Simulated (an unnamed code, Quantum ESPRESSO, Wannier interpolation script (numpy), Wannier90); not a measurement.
# Do two codes agree on the Hall response of 1T BiSCl monolayer?, part 2 of 2

The same cell of 1T BiSCl monolayer goes through two programs. Which numbers are robust?

unnamed code, and Quantum ESPRESSO with Wannier90; PBE, plane waves, spinors with spin–orbit coupling; Wannier interpolation.

So far. Step 7 (Interpolation on dense meshes): On the meshes from coarse to fine the spin Hall component z:xy at 300 K reads -0.014, -0.014 and -0.014 (hbar/e) e²/h. The value is small. Step 8 (SCF on spinors, Quantum ESPRESSO): The run, held to time reversal, converged; its Fermi energy lies at -1.81 eV on this program's zero.

## Step 9: Non-self-consistent run

Level of this step: PBE plane-wave DFT on spinors with spin-orbit coupling, PseudoDojo norm-conserving fully relativistic potentials (Quantum ESPRESSO).

This interface needs every point of a uniform mesh, without symmetry, and many empty states for the outer window.

File nscf.in:

```
&control
  calculation = 'nscf', prefix = 'w', outdir = './tmp', pseudo_dir = './pseudo', verbosity = 'low'
/
&system
  ibrav = 0, nat = 3, ntyp = 3
  ecutwfc = 56
  occupations = 'smearing', smearing = 'fd', degauss = 0.003675
  nbnd = 91
  noncolin = .true., lspinorb = .true.
  nosym = .true., noinv = .true.
/
&electrons
  conv_thr = 1e-09, mixing_beta = 0.4, mixing_mode = 'plain', electron_maxstep = 100, diago_full_acc = .true.
/
CELL_PARAMETERS angstrom
 4.06767122 0.00000000 -0.00000000
 -2.03383561 3.52270661 0.00000000
 -0.00000000 0.00000000 15.90000000
ATOMIC_SPECIES
 Bi 1.0 Bi.upf
 S 1.0 S.upf
 Cl 1.0 Cl.upf
ATOMIC_POSITIONS crystal
 Bi 0.00000000 0.00000000 0.50715053
 S 0.33333333 0.66666667 0.59654461
 Cl 0.66666667 0.33333333 0.39630486
K_POINTS crystal
16
 0.0000000000 0.0000000000 0.0000000000 0.06250000
 0.0000000000 0.2500000000 0.0000000000 0.06250000
 0.0000000000 0.5000000000 0.0000000000 0.06250000
 ... (the rest of the uniform mesh)
```

The run is started by

```bash
> OMP_NUM_THREADS=1 mpirun -n 4 pw.x -nk 4 -in nscf.in > nscf.out
```

Log:

```text
[excerpt: banner, timings and solver notes left out]
[banner, memory and clock lines left out]
     bravais-lattice index     =            0
     lattice parameter (alat)  =       7.6868  a.u.
     unit-cell volume          =    1537.5032 (a.u.)^3
     number of atoms/cell      =            3
     number of atomic types    =            3
     number of electrons       =        28.00
     number of Kohn-Sham states=           91
     kinetic-energy cutoff     =      56.0000  Ry
     charge density cutoff     =     224.0000  Ry
[...]
9.9567   9.9698  10.2269  10.2322  10.5828  10.6031  10.6978  10.7083
    10.7698  10.8007  11.2798  11.2944  11.6113  11.6239  11.9796  12.0124
    12.1381  12.2012  12.5432  12.5793  12.6903  12.7777  12.8359  12.9139
    13.7112  13.7292  14.1693  14.2576  14.3336  14.3517  14.8137  14.8353
    15.3728  15.4436  15.5804
     the Fermi energy is    -1.8647 ev
     (compare with:    -1.8077 eV, computed in scf)
     XML data file, pseudopotentials, collected wavefunctions
```

## Step 10: Overlaps, projections and spin matrices

Overlaps between neighbouring points give spreads and the position operator; the spin matrices serve the spin current.

File pw2wan.in:

```
&inputpp
  outdir = './tmp', prefix = 'w', seedname = 'w'
  write_mmn = .true., write_amn = .true., write_spn = .true., spn_formatted = .true.
/
```

The run is started by

```bash
> OMP_NUM_THREADS=1 mpirun -n 4 pw2wannier90.x -in pw2wan.in > pw2wannier90.out
```

Log:

```text
[excerpt: banner, timings and solver notes left out]
[banner, memory and clock lines left out]
     Reading nscf_save data
     ./tmp/w.save/
     IMPORTANT: XC functional enforced from input :
     Exchange-correlation= PBE
                           (   1   4   3   4   0   0   0)
     Any further DFT definition will be discarded
     Please, verify this is what you really want
     Reading collected, re-writing distributed wavefunctions
      Spin CASE ( non-collinear )
  Wannier mode is: standalone
  -----------------
  *** Reading nnkp
  -----------------
[...]
0.000000    0.000000    1.982384  1  1  1    1.000000
[... cut ...]
  *** Compute  A projections
  Number of local k points =       16
  AMN calculated
  ---------------
  *** Compute  M
  ---------------
  Number of local k points =       16
  MMN calculated
  ------------------
  *** Compute  Spin
  ------------------
  Number of local k points =       16
  SPIN calculated
  *** Orbital terms are not computed
  *** SHC terms are not computed
  ----------------
  *** Write bands
  ----------------
  *** Plot info is not printed
  *** Parity info is not printed
  ------------
  *** Stop pp
  ------------
     Internal routines:
     Internal routines:
```

## Step 11: Wannier90

The subspace is chosen for smoothness across the zone with the frozen states kept; with no localisation steps the functions are the projections of the trial orbitals on that subspace.

File w.win:

```
num_wann = 24
num_bands = 81
exclude_bands = 1-10
dis_win_max = 15.08
dis_froz_max = 1.44
dis_num_iter = 40
dis_conv_tol = 1e-7
dis_mix_ratio = 0.8
num_iter = 0
conv_tol = 1e-6
conv_window = 4
num_print_cycles = 50
guiding_centres = true
spinors = true
spn_formatted = true
write_u_matrices = true
begin projections
f=0.000000,0.000000,0.507151:s;p
f=0.333333,0.666667,0.596545:s;p
f=0.666667,0.333333,0.396305:s;p
end projections
begin unit_cell_cart
ang
 4.06767122 0.00000000 -0.00000000
 -2.03383561 3.52270661 0.00000000
 -0.00000000 0.00000000 15.90000000
end unit_cell_cart
begin atoms_frac
Bi 0.00000000 0.00000000 0.50715053
S 0.33333333 0.66666667 0.59654461
Cl 0.66666667 0.33333333 0.39630486
end atoms_frac
mp_grid = 4 4 1
begin kpoints
 0.0000000000 0.0000000000 0.0000000000
 0.0000000000 0.2500000000 0.0000000000
 0.0000000000 0.5000000000 0.0000000000
 ... (the rest of the uniform mesh)
end kpoints
```

The run is started by

```bash
> OMP_NUM_THREADS=1 mpirun -n 4 wannier90.x w > wannier90.out
```

Log:

```text
[excerpt: banners, tables of k-points and intermediate centres left out]
                                    SYSTEM
                                    ------
                              Lattice Vectors (Ang)
                    a_1     4.067671   0.000000  -0.000000
                    a_2    -2.033836   3.522707   0.000000
                    a_3    -0.000000   0.000000  15.900000
                   Unit Cell Volume:     227.83448  (Ang^3)
                        Reciprocal-Space Vectors (Ang^-1)
                    b_1     1.544664   0.891812   0.000000
[...]
 All done: wannier90 exiting
```

This step gave:

* gauge-invariant spread: 24.60 Å²
* diagonal spread: 0.01688 Å²
* off-diagonal spread: 12.02 Å²
* total spread: 36.63 Å²

Interpolated by postw90 (geninterp) along a path through the zone, the model misses the run's bands near the Fermi energy by 13 meV r.m.s. (44 meV at most).

## Step 12: Berry-phase sums

The same sums are made on Wannier90's model.

A script takes Wannier90's subspace and gauge as they are, with no iterations of its own, and reads the exact spin matrices. Pairs of states closer than 0.02 eV are damped in the spin and orbital sums (the key broadening serves the optics alone). Meshes are rounded to multiples of the Wannier mesh, and the results are averaged over the point group, which imposes its zeros and equalities. The cell holds 15.9 Å along the normal, vacuum included. Logs give S/cm of that cell; tables and results give the sheet's conductance, and components with a current or field along the normal have no meaning.

File berry.in:

```
seed = w
model = wannier90
reduce_mesh = true
fermi_energy = -1.86005
temperature = 300
threads = 4
meshes = 48 48 1  100 100 1  148 148 1
outer_window = -16.9 15.08
frozen_window = -16.9 1.44
broadening = 0.05
plane = -0.5 -0.5 -0.0  1 0 0  0 1 0
plane_points = 61
```

The run is started by

```bash
> python berry.py berry.in
```

Log:

```text
Wannier interpolation of Berry-phase quantities

 bands 81, functions 24, k-points 16 (4 4 1), neighbours 8
 states in the outer window: 66 to 80; frozen: 20 to 22
 subspace: Omega_I = 24.6009 A^2 [...]; least singular value of the projections 5.95e-01; [...]; share on the trial orbitals 0.9688
 total spread 36.6342 A^2
   n      centre (A)                     spread (A^2)
   1    0.0000    0.0000    8.0670     1.4364
   2    0.0000    0.0000    8.0670     1.4364
   3    0.0000    0.0000    8.1202     2.4861
   4    0.0000    0.0000    8.1202     2.4861
   5    0.0000    0.0593    8.0817     2.4090
   6    0.0000    0.0593    8.0817     2.4090
[...]
sums are averaged over 12 operations of the point group (6 with time reversal)
 model ready after 0 s

 anomalous Hall conductivity at the Fermi level (S/cm)
   mesh            T = 0: yz          zx          xy    |  T: yz          zx          xy       seconds   points summed
   48   48    1          0.0         0.0         0.0  |         0.0         0.0         0.0       0.6      2304
  100  100    1          0.0         0.0         0.0  |         0.0         0.0         0.0       0.3      1040
  148  148    1          0.0         0.0         0.0  |         0.0         0.0         0.0       0.6      2128
 mesh 48 48 1: spin Hall z:xy x:yz y:zx       4.7       3.5       5.0; orbital      35.9      33.5      54.0; Nernst   0.000   0.000   0.000
 mesh 100 100 1: spin Hall z:xy x:yz y:zx       4.7       3.5       5.0; orbital      35.9      33.5      54.0; Nernst   0.000   0.000   0.000
 mesh 148 148 1: spin Hall z:xy x:yz y:zx       4.7       3.5       5.0; orbital      35.9      33.5      54.0; Nernst   0.000   0.000   0.000
 largest part removed by the averaging on the shifted mesh 48 48 1 (noise of model and mesh): ahc 0, shc 0, ohc 0

 at the Fermi level, T = 300 K: states below 18.000, density of states 0.000 /eV a cell
[...]
plasma energies xx yy zz (eV):    0.000    0.000    0.000
[...]
spin Hall conductivity ((hbar/e) S/cm); rows current, columns field
   x         0.8        0.0        0.0
             0.0       -0.8        3.5
             0.0       -5.0        0.0
   y         0.0       -0.8       -3.5
            -0.8        0.0        0.0
             5.0        0.0        0.0
   z         0.0        4.7        0.0
            -4.7        0.0        0.0
             0.0        0.0        0.0
 orbital (atom-centred) Hall conductivity ((hbar/e) S/cm); rows current, columns field
   x         5.4        0.0        0.0
             0.0       -5.4       33.5
             0.0      -54.0        0.0
   y         0.0       -5.4      -33.5
            -5.4        0.0        0.0
            54.0        0.0        0.0
   z         0.0       35.9        0.0
           -35.9        0.0        0.0
             0.0        0.0        0.0
[...]
curvature map on 61 x 61 points: largest |Omega| x y z (A^2)        1.7        1.7        2.5

 done after 3 s
```

It took 3.3 s on 4 threads; peak memory 0.12 GiB.

The model follows the run's bands within 2.15 eV of the Fermi energy to 13 meV r.m.s. and 44 meV at worst, inside the 50 and 400 meV that were set as limits.

On the meshes from coarse to fine the spin Hall component z:xy at 300 K reads 0.019, 0.019 and 0.019 (hbar/e) e²/h. The value is small.

## Step 13: Side by side

Potentials: norm-conserving in the unnamed code, norm-conserving in Quantum ESPRESSO (PseudoDojo in both, but not the same files for Bi). Cutoffs 720 and 761.9 eV, self-consistent meshes 6×6×1 and 6×6×1, smearing 0.05 and 0.05 eV.

```csv
quantity,unnamed code,Quantum ESPRESSO
spin Hall conductivity ((hbar/e) e²/h),-0.014,0.019
"miss along the path near the Fermi energy, r.m.s. (eV)",0.01320,0.0134
```

The runs together. The spin Hall conductivity by shift of the Fermi energy, zero at the neutral filling; values in (hbar/e) e²/h:

```csv
shift of the Fermi energy (eV),unnamed code,Quantum ESPRESSO
-1.4,0.0140,0.0250
-1.2,-0.537,-0.519
-1.0,-0.611,-0.591
-0.8,-0.039,-0.019
-0.6,0.213,0.234
-0.4,-0.014,0.019
-0.2,-0.014,0.019
0.0,-0.014,0.019
0.2,-0.014,0.019
0.4,-0.014,0.019
0.6,-0.0660,-0.0350
0.8,-0.205,-0.158
1.0,-0.117,-0.081
1.2,0.0270,0.0570
1.4,0.250,0.289
```

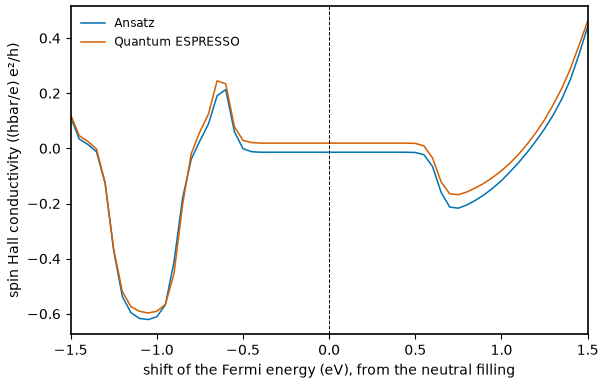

Spin Hall conductivity, plotted against shift of the Fermi energy.

## Step 14: What came out

```
spin Hall conductivity, unnamed           : -0.014 (hbar/e) e²/h
spin Hall conductivity, Quantum ESPRESSO  : 0.019 (hbar/e) e²/h
direct gap between filled and empty bands : open
Z₂ index of the sheet                     : 0
```

At the Fermi energy the spin Hall values are small in both programs, -0.014 and 0.019. The Z₂ index is 0: no edge states are protected by time reversal. Both models are summed by one script on like meshes, so this tests the states and the Wannier functions, not the sum. The spin operators differ too: projected for the unnamed code, exact for Quantum ESPRESSO. The orbital Hall values in the logs, 0.137 and 0.147, use the same shells but different trial orbitals. Only the intrinsic part is computed; wherever there are carriers, scattering adds side-jump and skew parts of either sign.

[Logs and program files are shortened in this print: banners, set-up blocks, solver, clock and traceback lines can be left out without a mark of their own.]

[Logs are printed without paths, hosts, clocks, repeated set-up lines and the standing remarks that a program may print on its own settings, such as how far it seeks lower states.]

[Hosts, paths, dates, database ids (printed as entryN), source tags and the programs' standing remarks are cut or masked in the printed files.]

[Where a cell is said to come from a database of computed structures, the database is the Materials Project.]

[Lattice constants of own cells that a recipe calls measured were typed without a cited source.]

[This study's Quantum ESPRESSO runs used version 7.5.]
